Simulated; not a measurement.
# Ga2H8N2 (SMILES [NH2+]1[GaH2-][NH2+][GaH2-]1): what the fields show

The calculation's input:

```
crystal:
  periodic: [false, false, false]
  atoms:
    - {symbol: Ga, position_ang: [-0.378037, 0.000247, 1.423401]}
    - {symbol: Ga, position_ang: [0.376327, -0.005029, -1.423845]}
    - {symbol: "N", position_ang: [-1.251983, 0.479662, -0.332593]}
    - {symbol: "N", position_ang: [1.253987, -0.474030, 0.333114]}
    - {symbol: H, position_ang: [-2.080145, -0.073161, -0.550986]}
    - {symbol: H, position_ang: [-1.527835, 1.458179, -0.407500]}
    - {symbol: H, position_ang: [-1.028310, -1.311980, 1.991393]}
    - {symbol: H, position_ang: [-0.098538, 1.308905, 2.246066]}
    - {symbol: H, position_ang: [1.537865, -1.450062, 0.410138]}
    - {symbol: H, position_ang: [2.077594, 0.086063, 0.550288]}
    - {symbol: H, position_ang: [1.027686, 1.301030, -2.004727]}
    - {symbol: H, position_ang: [0.091390, -1.319813, -2.234750]}
basis:
  gaussian: {orbitals: def2-TZVPD}
hamiltonian: {xc: {name: PBE0}}
output: {forces: true, orbitals: {seedname: orbitals}}
```

Run with:

```sh
dft run input.yaml --threads 2 --pin off --max-ram 6090MiB --events-out events.jsonl --progress --plain --runs-dir runs
```

Geometry: PBE0-D4/def2-SVP.

Level of theory: isolated molecule in a Gaussian basis; Kohn-Sham density functional theory, functional PBE0.

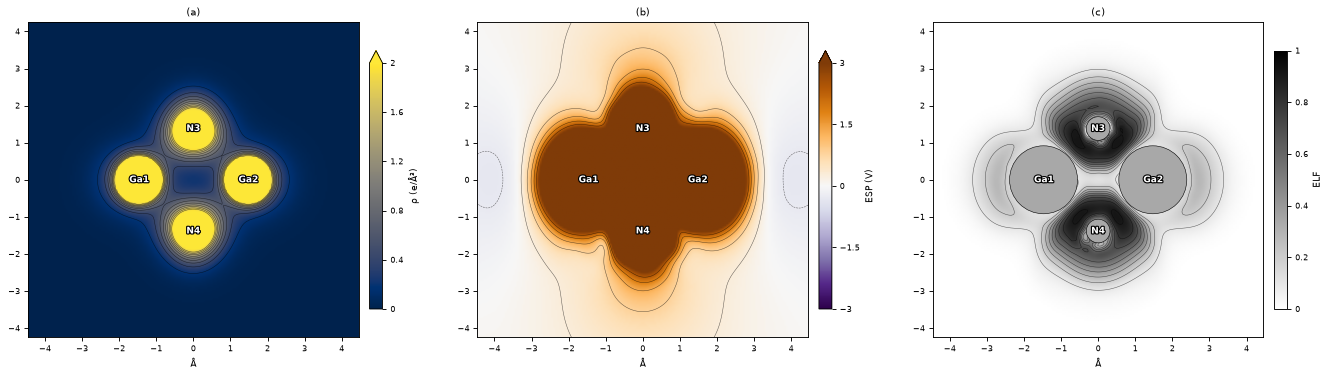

Figure 1. (a) electron density; (b) molecular electrostatic potential; (c) ELF on the plane of atoms N3, Ga2 and N4. Grey discs cover the atomic cores in the ELF map.

### What do the fields say about this system?

- The plane passes through Ga and N nuclei.
- Ga–N (2.02 Å): ρ is about 0.62 e/Å³ halfway; the ELF peaks at about 0.90 in the valence shell of N, 0.7 Å from its nucleus, and is about 0.35 at the midpoint.
- In this plane, outside the dense part of the molecule, the potential is most negative (−0.3 V) near H8, which lies off the plane.

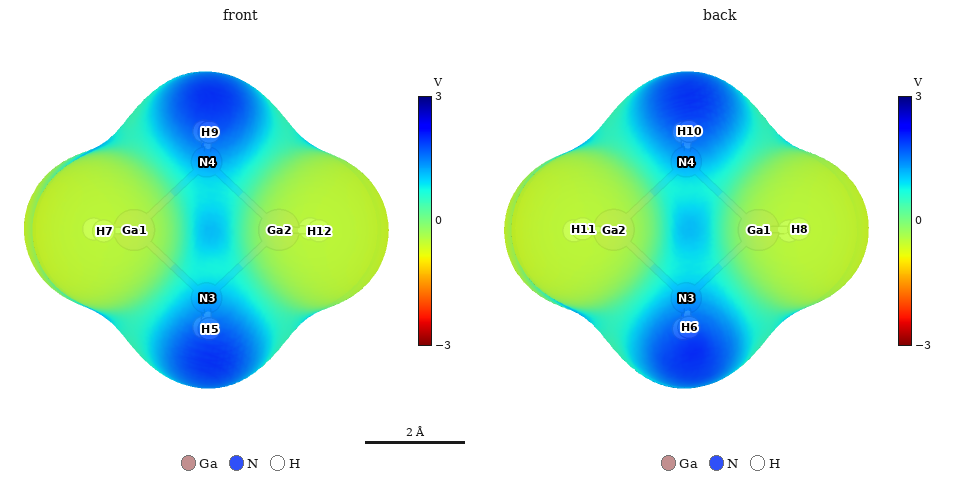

Figure 2. The molecular electrostatic potential painted on the density surface at 0.002 e/bohr³, seen from the front and from behind; red is negative and blue positive.

### Where is the surface potential most negative and most positive?

The most negative region (about −0.6 V) lies over H7, H8, H11 and H12, the most positive (about +2.0 V) over H5, H6, H9 and H10.

### What dipole moment does the calculation give?

Its dipole moment is 0.02 D.

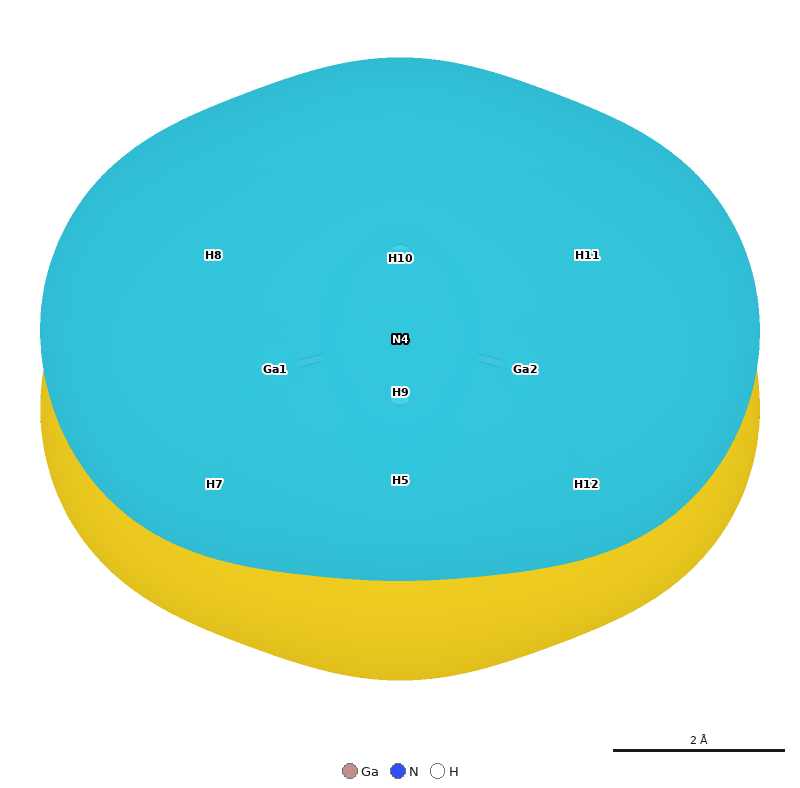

Figure 3. The LUMO at ±0.03 Å⁻³ᐟ² (yellow and cyan are the two phases), seen from one side.

### What is the character of this orbital?

By Hirshfeld shares it lies mainly on Ga1 (about 25 %), Ga2 (about 25 %), H5 (about 5 %), H6 (about 5 %), H9 (about 5 %) and H10 (about 5 %); it is ungerade (odd under inversion). Its energy is −0.40 eV.

The run behind this (12 atoms in its input) took 16 s (wall time) on 2 threads of Arm Neoverse V2. The host was shared, and the program was a development build.
